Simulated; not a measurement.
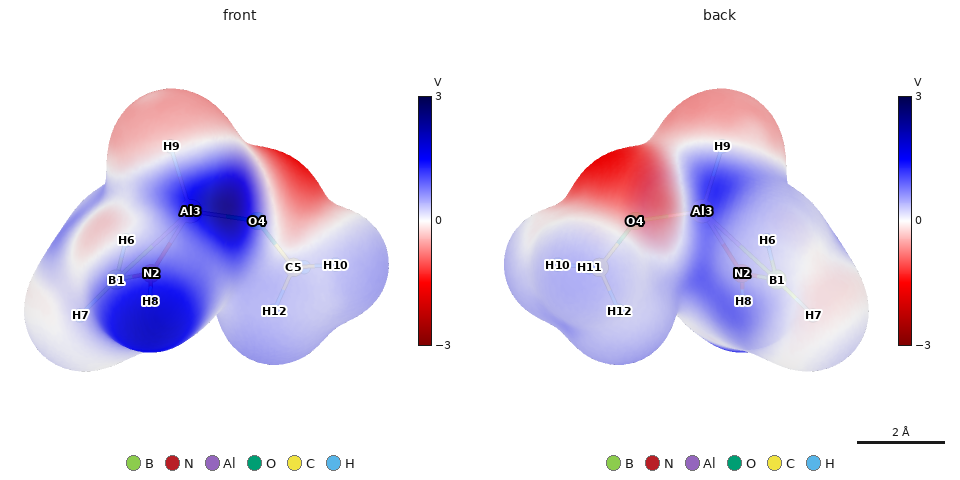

The picture shows: CH$_{7}$AlBNO. The molecular electrostatic potential painted on the density surface at 0.002 e/bohr³, seen from the front and from behind; the colour scale runs from red (negative) to blue (positive).

Computed with RKS PBE-D4/def2-SVP.

```xyz
12

B    -1.7121   -0.2848   -0.2014
N    -1.3164   -1.5703    0.1382
Al    0.2424   -0.9767    0.9328
O     1.7279   -1.0723    0.0836
C     2.1571   -1.3975   -1.2075
H    -0.9081    0.5880    0.2379
H    -2.6703    0.1072   -0.8351
H    -1.8319   -2.4085   -0.1295
H     0.3363   -0.6046    2.4644
H     2.8484   -2.2715   -1.1852
H     2.7180   -0.5498   -1.6641
H     1.3202   -1.6538   -1.9012
```

Question: Which sites attract a positive test charge, and which a negative one?

Answer: A positive charge is drawn to the negative regions and a negative charge to the positive ones. The most negative region (about −1.5 V) lies over O4, the most positive (about +2.2 V) over Al3. O4 is a likely acceptor of a hydrogen bond.

Time and hardware: the PBE-D4/def2-SVP relaxation behind this (12 atoms in its input) took 56 s of wall time on 2 threads of Arm Neoverse V1, with a peak memory of 0.18 GiB. The host was shared with other jobs. The program was a development build.
